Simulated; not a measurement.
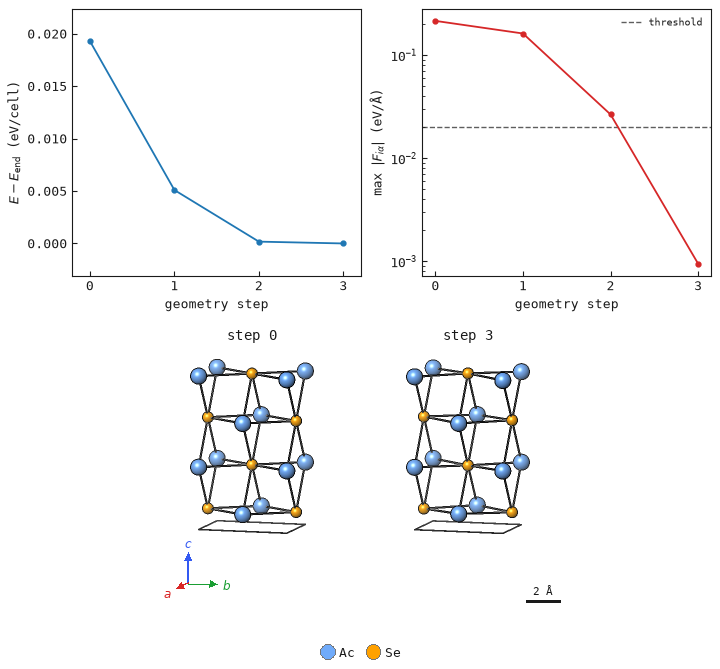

First and last geometry of a relaxation of a slab of composition AcSe (cut from the Pm-3m phase), with the history of the run. Style: ball-and-stick. Shown: the cell of the calculation, outlined in the plane, without the vacuum, slightly off an axis.

The slab is the (1 1 0) face of AcSe.

The calculation used DFT PBE, scalar-relativistic, plane waves, PAW.

Input
```yaml
crystal:
  lattice:
    - [3.8462791375, 0.0, 0.0]
    - [0.0, 5.4394601209, 0.0]
    - [0.0, 0.0, 23.1591901814]
  atoms:
    - { symbol: Ac, position: [0.0, 0.5, 0.3238455206] }
    - { symbol: Se, position: [0.5, 0.0, 0.3238455206] }
    - { symbol: Ac, position: [0.0, 0.0, 0.4412818402] }
    - { symbol: Se, position: [0.5, 0.5, 0.4412818402] }
    - { symbol: Ac, position: [0.0, 0.5, 0.5587181598] }
    - { symbol: Se, position: [0.5, 0.0, 0.5587181598] }
    - { symbol: Ac, position: [0.0, 0.0, 0.6761544794] }
    - { symbol: Se, position: [0.5, 0.5, 0.6761544794] }
basis:
  ecutwfc: 600
  ecutrho_ratio: 5
kpoints:
  mp_grid: { grid: [9, 7, 1] }
hamiltonian:
  xc: pbe
scf:
  occupations: { method: gaussian, width: 0.1 }
output:
  forces: true
  eigenvalues: true
  write_density: true
  write_potential: true
  elf: true
  volumetric_format: npy
relax:
  adjacent_minimum: "off"
  f_tol: 0.02
  max_steps: 60
efield:
  axis: 3
  dipole_correction: true
  ramp_width: 0.04
```

Run as
```bash
dft run input.yaml --threads 2 --pin off --max-ram 5632MiB --backend cpu --events-out ev --progress --plain --runs-dir out
```

Did the run converge, and what did it change?

It converged. The largest moves relative to the structure's centre, 0.042 Å, are those of Ac1, Se4, Se6 and Ac7. Se4 goes along the normal (−c). By element the largest moves are Se 0.042 Å, Ac 0.042 Å. The cell doesn't change. Some distances before and after: Ac1–Se4 3.331 → 3.262 Å, Ac3–Se6 3.331 → 3.370 Å, Ac5–Se8 3.331 → 3.337 Å. After 3 geometry steps the energy has fallen by 19.3 meV per cell of the calculation. Largest force component: 0.22 eV/Å at the start, 0.00095 eV/Å at the end. The run took 7.8 min on 2 threads of Arm Neoverse V2 (shared host), peak memory 2.4 GiB.

```json
{"step": "0", "E − E(0), meV/atom": "0.00", "largest force component, eV/Å": "0.2161"}
{"step": "1", "E − E(0), meV/atom": "-1.78", "largest force component, eV/Å": "0.1630"}
{"step": "2", "E − E(0), meV/atom": "-2.39", "largest force component, eV/Å": "0.0267"}
{"step": "3", "E − E(0), meV/atom": "-2.41", "largest force component, eV/Å": "0.0010"}
```
